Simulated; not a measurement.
# Geometry relaxation of C2H4GeN

- system: C2H4GeN, multiplicity 2
- method: B3LYP/def2-SVP, UKS

Figures and captions count atoms from 1; the log counts them from 0 in places.

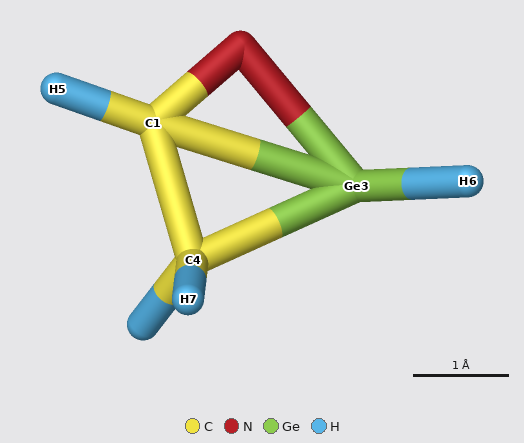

Fig. 1: The starting structure (stick view, seen at a tilt; atoms are numbered from 1 in the order of the input). Sticks mark near contacts. Bond lengths as drawn: C–C 1.51 Å, C–Ge 1.98 to 2.30 Å, C–H 1.09 to 1.10 Å, C–N 1.28 Å, Ge–H 1.54 Å and Ge–N 1.91 Å.

Key numbers:

| quantity | value |
| --- | --- |
| outcome | converged |
| total energy | −2209.971552 hartree |
| basis functions | 94 |
| largest force | 0.003 eV/Å |
| ⟨S²⟩ | 0.752 |
| SCF solution under orbital rotations | stable |
| dipole moment | 2.32 D |
| hardware | 1 thread of Arm Neoverse V1, 24 GiB of memory available, shared host |
| wall time | 72 s |
| peak memory | 0.28 GiB |

Input:
```yaml
crystal:
  periodic: [false, false, false]
  atoms:
    - {symbol: C, position_ang: [-0.186800, -0.549700, -1.075100]}
    - {symbol: "N", position_ang: [1.035900, -0.182500, -1.141500]}
    - {symbol: Ge, position_ang: [0.903900, 0.560600, 0.613000]}
    - {symbol: C, position_ang: [-0.885400, -0.197100, 0.218500]}
    - {symbol: H, position_ang: [-0.675600, -1.079500, -1.903400]}
    - {symbol: H, position_ang: [1.056500, 2.089100, 0.684100]}
    - {symbol: H, position_ang: [-1.720500, 0.497400, 0.107000]}
    - {symbol: H, position_ang: [-1.215600, -1.057700, 0.803700]}
basis:
  gaussian: {orbitals: def2-SVP}
magnetization: {spin_polarized: true, initial_magnetization: 1}
hamiltonian: {xc: {name: B3LYP}}
relax: {}
```

Run as:
```bash
dft run input.yaml --threads 1 --pin off --max-ram 3480MiB --events-out events.jsonl --progress --plain --runs-dir runs
```

What the program printed:
```
The last accepted step is kept in runs//last_step.txt (removed where the run ends without a failure and the disk answers)
Functional definition: B3LYP
  name "B3LYP"
  parameter a0 = 0.2
  parameter ax = 0.72
  parameter ac = 0.81
  exchange = (1 - a0 - ax)*slater_x + ax*b88_x + a0*exact_x
  correlation = (1 - ac)*vwn_rpa_c + ac*lyp_c
1046 factors; integrals over basis functions are off by at most 3.5e-4 eV
mean field evaluation 1: about -60126.9896 eV, gradient 4.3e1 eV
mean field evaluation 2: about -60090.7604 eV, gradient 8.6e1 eV
mean field evaluation 4: about -60135.7932 eV, gradient 1.0e1 eV
mean field evaluation 8: about -60136.3195 eV, gradient 1.9e-1 eV
mean field evaluation 16: about -60136.3199 eV, gradient 5.2e-4 eV
mean field -60136.31987336 eV, -2209.9689934843 hartree, gradient 6.3e-5 eV, S^2 0.751596; 0 other end points of the search recorded, 0 dependent functions left out
the calculation of the forces begins
reference -60136.32009428 eV, -2209.9690016032 hartree; 28, 27 occupied and 66, 67 virtual orbitals, 1046 factors
relax step   1: F+E_penalty+E_count = -60136.31987336 eV  Δ(F+E_penalty+E_count) = +0.000e0 eV  max|allowed force component| = 6.396e-1 eV/Å  Δτ_max = 0.0000 Å  (35 SCF iters, accepted)
these checks for a lower state are left out or cut short: starts, cluster_reference, orbital_swaps, neighbouring_geometries, increment
1046 factors; integrals over basis functions are off by at most 3.6e-4 eV
mean field -60136.36384809 eV, -2209.9706095259 hartree, gradient 2.0e-5 eV, S^2 0.751596; 0 other end points of the search recorded, 0 dependent functions left out
the calculation of the forces begins
reference -60136.36407017 eV, -2209.9706176871 hartree; 28, 27 occupied and 66, 67 virtual orbitals, 1046 factors
relax step   2: F+E_penalty+E_count = -60136.36384809 eV  Δ(F+E_penalty+E_count) = -4.397e-2 eV  max|allowed force component| = 4.275e-1 eV/Å  Δτ_max = 0.0452 Å  (40 SCF iters, accepted)
these checks for a lower state are left out or cut short: starts, cluster_reference, orbital_swaps, neighbouring_geometries, increment
1046 factors; integrals over basis functions are off by at most 3.9e-4 eV
mean field evaluation 32: about -60136.3742 eV, gradient 2.3e-3 eV
mean field -60136.37424383 eV, -2209.9709915622 hartree, gradient 2.0e-5 eV, S^2 0.751817; 0 other end points of the search recorded, 0 dependent functions left out
the calculation of the forces begins
reference -60136.37446608 eV, -2209.9709997299 hartree; 28, 27 occupied and 66, 67 virtual orbitals, 1046 factors
relax step   3: F+E_penalty+E_count = -60136.37424383 eV  Δ(F+E_penalty+E_count) = -1.040e-2 eV  max|allowed force component| = 5.342e-1 eV/Å  Δτ_max = 0.0901 Å  (39 SCF iters, accepted)
these checks for a lower state are left out or cut short: starts, cluster_reference, orbital_swaps, neighbouring_geometries, increment
1046 factors; integrals over basis functions are off by at most 3.9e-4 eV
mean field -60136.38148847 eV, -2209.9712577978 hartree, gradient 1.4e-5 eV, S^2 0.751913; 0 other end points of the search recorded, 0 dependent functions left out
the calculation of the forces begins
reference -60136.38171043 eV, -2209.9712659547 hartree; 28, 27 occupied and 66, 67 virtual orbitals, 1046 factors
relax step   4: F+E_penalty+E_count = -60136.38148847 eV  Δ(F+E_penalty+E_count) = -7.245e-3 eV  max|allowed force component| = 3.727e-1 eV/Å  Δτ_max = 0.0328 Å  (40 SCF iters, accepted)
these checks for a lower state are left out or cut short: starts, cluster_reference, orbital_swaps, neighbouring_geometries, increment
1046 factors; integrals over basis functions are off by at most 3.9e-4 eV
mean field -60136.37565136 eV, -2209.9710432881 hartree, gradient 1.3e-5 eV, S^2 0.752426; 0 other end points of the search recorded, 0 dependent functions left out
the calculation of the forces begins
reference -60136.37587355 eV, -2209.9710514535 hartree; 28, 27 occupied and 66, 67 virtual orbitals, 1046 factors
relax step   5: F+E_penalty+E_count = -60136.37565136 eV  Δ(F+E_penalty+E_count) = +5.837e-3 eV  max|allowed force component| = 3.388e-1 eV/Å  Δτ_max = 0.0987 Å  (38 SCF iters, rejected (line search))
these checks for a lower state are left out or cut short: starts, cluster_reference, orbital_swaps, neighbouring_geometries, increment
1046 factors; integrals over basis functions are off by at most 3.9e-4 eV
mean field -60136.38816680 eV, -2209.9715032221 hartree, gradient 2.2e-5 eV, S^2 0.752023; 0 other end points of the search recorded, 0 dependent functions left out
the calculation of the forces begins
reference -60136.38838855 eV, -2209.9715113713 hartree; 28, 27 occupied and 66, 67 virtual orbitals, 1046 factors
relax step   6: F+E_penalty+E_count = -60136.38816680 eV  Δ(F+E_penalty+E_count) = -6.678e-3 eV  max|allowed force component| = 6.437e-2 eV/Å  Δτ_max = 0.0389 Å  (40 SCF iters, accepted)
these checks for a lower state are left out or cut short: starts, cluster_reference, orbital_swaps, neighbouring_geometries, increment
1046 factors; integrals over basis functions are off by at most 3.9e-4 eV
mean field -60136.38761990 eV, -2209.9714831238 hartree, gradient 1.3e-5 eV, S^2 0.752125; 0 other end points of the search recorded, 0 dependent functions left out
the calculation of the forces begins
reference -60136.38784171 eV, -2209.9714912751 hartree; 28, 27 occupied and 66, 67 virtual orbitals, 1046 factors
relax step   7: F+E_penalty+E_count = -60136.38761990 eV  Δ(F+E_penalty+E_count) = +5.469e-4 eV  max|allowed force component| = 6.980e-2 eV/Å  Δτ_max = 0.0350 Å  (40 SCF iters, rejected (line search))
these checks for a lower state are left out or cut short: starts, cluster_reference, orbital_swaps, neighbouring_geometries, increment
1046 factors; integrals over basis functions are off by at most 3.9e-4 eV
mean field evaluation 64: about -60136.3620 eV, gradient 9.8e-1 eV
mean field -60136.38922901 eV, -2209.9715422576 hartree, gradient 2.2e-5 eV, S^2 0.752088; 0 other end points of the search recorded, 0 dependent functions left out
the calculation of the forces begins
reference -60136.38945051 eV, -2209.9715503974 hartree; 28, 27 occupied and 66, 67 virtual orbitals, 1046 factors
relax step   8: F+E_penalty+E_count = -60136.38922901 eV  Δ(F+E_penalty+E_count) = -1.062e-3 eV  max|allowed force component| = 1.505e-2 eV/Å  Δτ_max = 0.0175 Å  (40 SCF iters, accepted)
these checks for a lower state are left out or cut short: starts, cluster_reference, orbital_swaps, neighbouring_geometries, increment
1046 factors; integrals over basis functions are off by at most 3.9e-4 eV
mean field -60136.38924563 eV, -2209.9715428682 hartree, gradient 2.6e-5 eV, S^2 0.752112; 0 other end points of the search recorded, 0 dependent functions left out
the calculation of the forces begins
reference -60136.38946707 eV, -2209.9715510060 hartree; 28, 27 occupied and 66, 67 virtual orbitals, 1046 factors
relax step   9: F+E_penalty+E_count = -60136.38924563 eV  Δ(F+E_penalty+E_count) = -1.662e-5 eV  max|allowed force component| = 1.594e-2 eV/Å  Δτ_max = 0.0047 Å  (33 SCF iters, accepted)
these checks for a lower state are left out or cut short: starts, cluster_reference, orbital_swaps, neighbouring_geometries, increment
1046 factors; integrals over basis functions are off by at most 3.9e-4 eV
mean field -60136.38928437 eV, -2209.9715442918 hartree, gradient 7.5e-5 eV, S^2 0.752114; 0 other end points of the search recorded, 0 dependent functions left out
the calculation of the forces begins
reference -60136.38950582 eV, -2209.9715524299 hartree; 28, 27 occupied and 66, 67 virtual orbitals, 1046 factors
relax step  10: F+E_penalty+E_count = -60136.38928437 eV  Δ(F+E_penalty+E_count) = -3.874e-5 eV  max|allowed force component| = 2.489e-3 eV/Å  Δτ_max = 0.0021 Å  (27 SCF iters, accepted)
1046 factors; integrals over basis functions are off by at most 3.9e-4 eV
mean field evaluation 96: about -60136.3893 eV, gradient 2.0e-3 eV
```

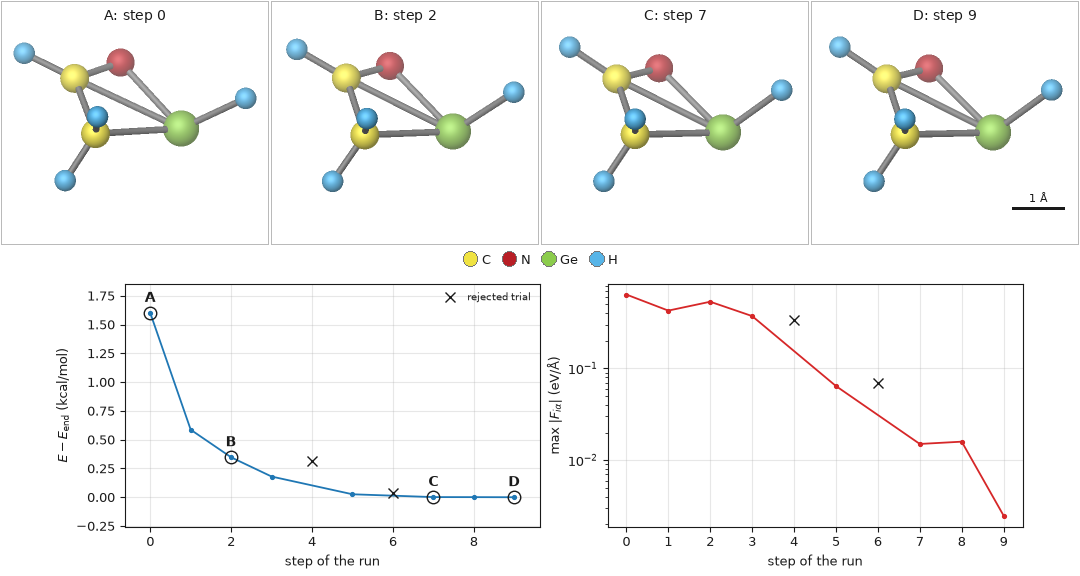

Fig. 2: Frames of the relaxation (ball-and-stick view, seen at an oblique angle) above the curves, on which the letters mark them (the first geometry is step 0 here and step 1 in the log).

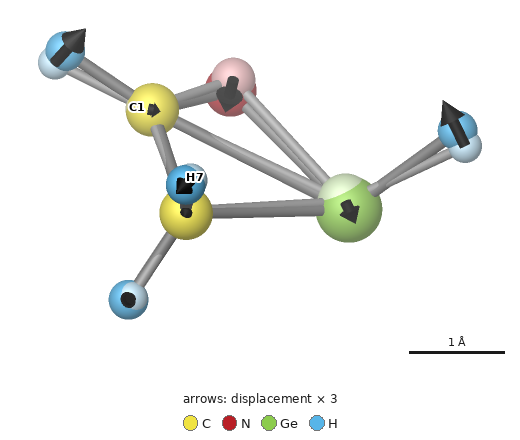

Fig. 3: Start (faint) and end (solid) with the displacements as black arrows, magnified 3 times (ball-and-stick view, seen at an oblique angle). The two geometries are laid on each other by the best rigid fit. After 9 geometry steps the energy has fallen by 1.60 kcal/mol. Largest force component: 0.64 eV/Å at the start, 0.0025 eV/Å at the end. The line search rejected the trial steps at points 4, 6 (counted from 0) and went back. H5 moves most after the best rigid fit: 0.19 Å. By element the largest moves are H 0.19 Å, N 0.16 Å, Ge 0.09 Å, C 0.04 Å. Distances before and after: Ge3–C4 1.983 → 2.039 Å, N2–Ge3 1.910 → 1.959 Å, Ge3–H6 1.538 → 1.572 Å, C1–Ge3 2.296 → 2.320 Å. Among the angles that change: C1–Ge3–H6 124.2° → 113.1°, N2–Ge3–H6 115.0° → 108.6°, C4–Ge3–H6 118.6° → 112.6°. (Atoms are counted from 1 in the order of the input.)

```
mean field -60136.38928437 eV, -2209.9715442918 hartree, gradient 7.5e-5 eV, S^2 0.752114; 1 other end points of the search recorded, 0 dependent functions left out
the calculation of the forces begins
reference -60136.38950582 eV, -2209.9715524299 hartree; 28, 27 occupied and 66, 67 virtual orbitals, 1046 factors
Total energy: -60136.38950582 eV, -2209.9715524299 hartree
Atom 0 at    -0.163013    -0.521532    -1.050688 Å, force     0.000081    -0.001418    -0.002249 eV/Å
Atom 1 at     1.097862    -0.302723    -1.065699 Å, force    -0.002489    -0.000870    -0.000575 eV/Å
Atom 2 at     0.934284     0.544870     0.693256 Å, force     0.001395     0.000709     0.002405 eV/Å
Atom 3 at    -0.906382    -0.202507     0.235970 Å, force     0.001487    -0.000659     0.000927 eV/Å
Atom 4 at    -0.694035    -0.894886    -1.953195 Å, force     0.001183     0.001010     0.000370 eV/Å
Atom 5 at     1.017107     2.104137     0.508112 Å, force    -0.000279     0.000777    -0.000522 eV/Å
Atom 6 at    -1.782935     0.457597     0.137783 Å, force    -0.001342     0.001904    -0.000749 eV/Å
Atom 7 at    -1.190489    -1.104357     0.800760 Å, force    -0.000036    -0.001453     0.000392 eV/Å
Dipole moment:    -0.399409     0.019749     0.272730 e Å
```

Trajectory as extended XYZ (Å, eV, eV/Å), 10 frames, from step=1 to step=10:
```
8
Properties=species:S:1:pos:R:3:forces:R:3 step=1 energy=-60136.31987
C    -0.1868   -0.5497   -1.0751    0.0244   0.0180   0.1871
N     1.0359   -0.1825   -1.1415    0.5204  -0.0983  -0.5771
Ge    0.9039    0.5606    0.6130    0.5403  -0.0688   0.6396
C    -0.8854   -0.1971    0.2185   -0.4333  -0.1578  -0.0581
H    -0.6756   -1.0795   -1.9034   -0.2303  -0.1156  -0.3026
H     1.0565    2.0891    0.6841    0.0068   0.4725  -0.0604
H    -1.7205    0.4974    0.1070   -0.3170   0.2131  -0.0134
H    -1.2156   -1.0577    0.8037   -0.1114  -0.2632   0.1849
8
Properties=species:S:1:pos:R:3:forces:R:3 step=2 energy=-60136.36385
C    -0.1762   -0.5545   -1.0671    0.1002   0.1470  -0.0159
N     1.0564   -0.2020   -1.1333    0.0120  -0.1937  -0.2862
Ge    0.9227    0.5557    0.6315    0.2741   0.1027   0.4275
C    -0.8925   -0.2073    0.2262   -0.2369  -0.1004  -0.0475
H    -0.6867   -1.0398   -1.9221   -0.0437  -0.0299  -0.0549
H     1.0535    2.1130    0.6508   -0.0265   0.1012  -0.0654
H    -1.7347    0.4909    0.1108   -0.0818   0.0477  -0.0091
H    -1.2302   -1.0754    0.8095    0.0025  -0.0746   0.0515
8
Properties=species:S:1:pos:R:3:forces:R:3 step=3 energy=-60136.37424
C    -0.1732   -0.5194   -1.0681    0.5342  -0.2583   0.2238
N     1.0884   -0.2578   -1.0982   -0.5170  -0.0363  -0.1207
Ge    0.9454    0.5465    0.6741   -0.0645   0.1019   0.0145
C    -0.8980   -0.2162    0.2378   -0.1267   0.2184  -0.1399
H    -0.6926   -0.9781   -1.9409    0.0327   0.1763   0.0405
H     1.0239    2.1253    0.5667   -0.0108  -0.1709   0.0045
H    -1.7455    0.4867    0.1380    0.0384  -0.0764   0.0470
H    -1.2360   -1.1062    0.7969    0.1138   0.0454  -0.0698
8
Properties=species:S:1:pos:R:3:forces:R:3 step=4 energy=-60136.38149
C    -0.1642   -0.5446   -1.0552    0.3087   0.2756  -0.0308
N     1.0887   -0.2546   -1.1007   -0.3727  -0.2171   0.0387
Ge    0.9475    0.5409    0.6819   -0.0947   0.0990  -0.0946
C    -0.8974   -0.2134    0.2383   -0.0156  -0.0511  -0.0178
H    -0.6968   -0.9464   -1.9479    0.0632   0.0083   0.0994
H     1.0106    2.1135    0.5538    0.0159  -0.0882   0.0241
H    -1.7480    0.4824    0.1267    0.0479  -0.0550   0.0110
H    -1.2280   -1.0971    0.8094    0.0472   0.0286  -0.0300
8
Properties=species:S:1:pos:R:3:forces:R:3 step=5 energy=-60136.37565 accepted=F
C    -0.1552   -0.5278   -1.0435   -0.3388  -0.1328  -0.2524
N     1.1069   -0.3479   -1.0743    0.2164   0.2679   0.1677
Ge    0.9411    0.5452    0.6729    0.1481  -0.1030   0.2529
C    -0.8945   -0.2040    0.2404   -0.0060   0.0546   0.0245
H    -0.6949   -0.8650   -1.9527   -0.0758  -0.0913  -0.0405
H     0.9653    2.1088    0.5167    0.0378   0.0072  -0.1143
H    -1.7575    0.4728    0.1451   -0.0403  -0.0035  -0.0426
H    -1.1988   -1.1015    0.8017    0.0587   0.0008   0.0047
8
Properties=species:S:1:pos:R:3:forces:R:3 step=6 energy=-60136.38817
C    -0.1635   -0.5273   -1.0504    0.0638  -0.0091  -0.0615
N     1.0943   -0.2876   -1.0810   -0.0644   0.0035   0.0628
Ge    0.9375    0.5455    0.6864    0.0290  -0.0043   0.0094
C    -0.9015   -0.2094    0.2394   -0.0389   0.0430  -0.0284
H    -0.6927   -0.9128   -1.9486   -0.0237  -0.0050   0.0105
H     1.0136    2.1090    0.5240   -0.0072  -0.0178  -0.0016
H    -1.7648    0.4685    0.1352    0.0011  -0.0194   0.0098
H    -1.2105   -1.1053    0.8013    0.0404   0.0090  -0.0009
8
Properties=species:S:1:pos:R:3:forces:R:3 step=7 energy=-60136.38762 accepted=F
C    -0.1670   -0.5249   -1.0539    0.0227   0.0074   0.0490
N     1.0942   -0.3070   -1.0654    0.0347   0.0095  -0.0514
Ge    0.9360    0.5456    0.6901   -0.0682   0.0387  -0.0032
C    -0.9103   -0.2030    0.2309    0.0629   0.0474   0.0337
H    -0.6957   -0.8941   -1.9593    0.0004  -0.0109   0.0089
H     1.0258    2.1112    0.5226   -0.0010  -0.0698  -0.0229
H    -1.7912    0.4493    0.1264   -0.0161   0.0130   0.0238
H    -1.1794   -1.0965    0.8149   -0.0354  -0.0352  -0.0380
8
Properties=species:S:1:pos:R:3:forces:R:3 step=8 energy=-60136.38923
C    -0.1636   -0.5228   -1.0508    0.0150  -0.0013  -0.0123
N     1.0966   -0.2996   -1.0685    0.0039  -0.0046  -0.0040
Ge    0.9355    0.5444    0.6914    0.0002   0.0103   0.0104
C    -0.9052   -0.2036    0.2364   -0.0142  -0.0037   0.0094
H    -0.6932   -0.8988   -1.9528   -0.0097  -0.0011   0.0016
H     1.0154    2.1049    0.5117    0.0016  -0.0060  -0.0003
H    -1.7789    0.4602    0.1373   -0.0050   0.0005   0.0012
H    -1.1942   -1.1041    0.8015    0.0081   0.0059  -0.0059
8
Properties=species:S:1:pos:R:3:forces:R:3 step=9 energy=-60136.38925
C    -0.1631   -0.5221   -1.0511    0.0005   0.0032  -0.0006
N     1.0977   -0.3030   -1.0666   -0.0039   0.0051   0.0100
Ge    0.9334    0.5453    0.6938    0.0159  -0.0024  -0.0147
C    -0.9056   -0.2022    0.2357   -0.0147   0.0024  -0.0049
H    -0.6955   -0.8963   -1.9527    0.0094   0.0027   0.0032
H     1.0173    2.1050    0.5099   -0.0026  -0.0043  -0.0011
H    -1.7821    0.4581    0.1372   -0.0002  -0.0016   0.0015
H    -1.1898   -1.1041    0.8000   -0.0045  -0.0052   0.0066
8
Properties=species:S:1:pos:R:3:forces:R:3 step=10 energy=-60136.38928
C    -0.1630   -0.5215   -1.0507    0.0001  -0.0014  -0.0022
N     1.0979   -0.3027   -1.0657   -0.0025  -0.0009  -0.0006
Ge    0.9343    0.5449    0.6933    0.0014   0.0007   0.0024
C    -0.9064   -0.2025    0.2360    0.0015  -0.0007   0.0009
H    -0.6940   -0.8949   -1.9532    0.0012   0.0010   0.0004
H     1.0171    2.1041    0.5081   -0.0003   0.0008  -0.0005
H    -1.7829    0.4576    0.1378   -0.0013   0.0019  -0.0007
H    -1.1905   -1.1044    0.8008    0.0000  -0.0015   0.0004
```

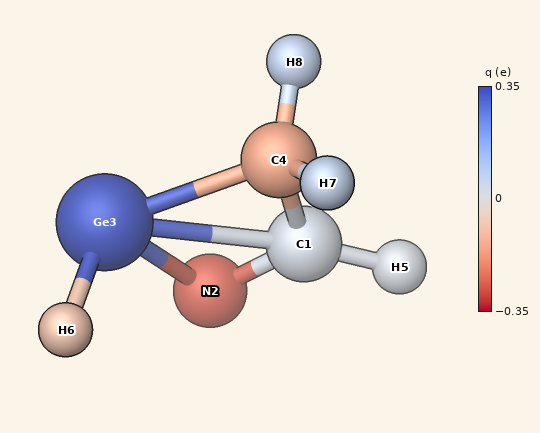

Fig. 4: Mulliken charges, as the colour of each atom (ball-and-stick view, seen at a tilt; atoms are numbered from 1 in the order of the input). By element: C −0.15 to +0.03, N −0.28, Ge +0.33 and H −0.08 to +0.06 e.
